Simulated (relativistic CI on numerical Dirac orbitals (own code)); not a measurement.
```
atom Cf  Z=98  charge=2  electrons=96
nucleus A=251  rms_radius_fm=5.8435
hamiltonian dirac-coulomb  breit=on  qed=on  c_scale=1
orbitals kli  potential=per-configuration
slater_scale 0.8
correlation none
mixing on
configurations
  [Rn] 5f10
  [Kr] 4d9 4f14 5s2 5p6 5d10 5f11 6s2 6p6
end
absorption N4,5 T=300 lorentz=3 gauss=0.5
crystal_field free
```

Multiplet model: relativistic Dirac–Coulomb–Breit theory, one configuration a step, Slater integrals scaled by 0.8, 300 K, Voigt broadening (Lorentzian 3 eV, Gaussian 0.5 eV full widths), computed with a radial Dirac CI code.

The N₄,₅ X-ray absorption spectrum that results:

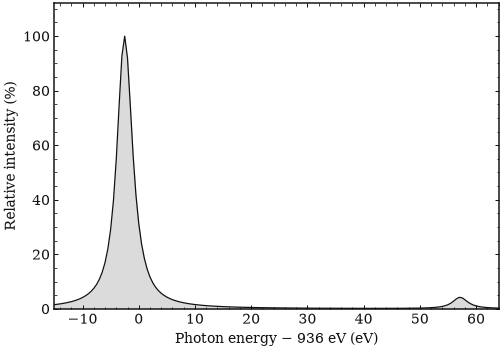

The main maxima lie at 933.5 eV (100), heights in % of the largest; the centroid is at 935.9 eV. The lower edge holds 0.96 of the intensity (branching ratio, edges parted at 966 eV), and the core spin-orbit splitting of the orbitals is 60.1 eV. The ground state has S = 1.80.

Note: free-ion energies, so absolute edge positions are off by a few eV from solids.
